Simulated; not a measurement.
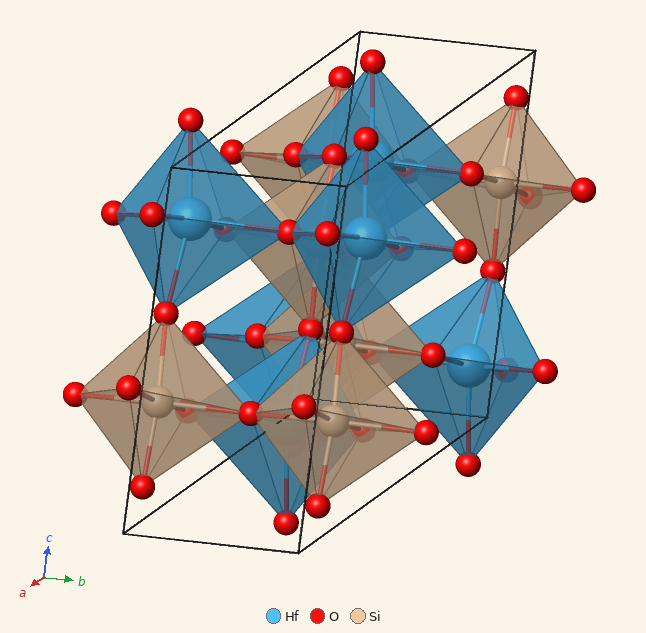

The crystal in a polyhedral representation, seen slightly off an axis. Lines trace the edges of the conventional unit cell. Some atoms of the next cells are drawn as well.

HfSiO4, space group C2/m (No. 12), a = 10.38 Å, b = 3.75 Å, c = 7.37 Å, α = 90.00°, β = 111.03°, γ = 90.00°.

Setup: difference of finished runs, DFT, PBE, plane waves, PAW; a kinetic-energy cutoff of 420 eV.

### Is it conducting or gapped at this level?

An insulator at this level, with a gap of 4.33 eV.

Source of the structure: a structure type filled with these elements by a generator (whether the compound takes this form wasn't checked). Earlier steps of the study, as a rule a relaxation of our own, may have changed the cell and positions, so they can lie some per cent off the listed ones. It was the input of a calculation with the program.
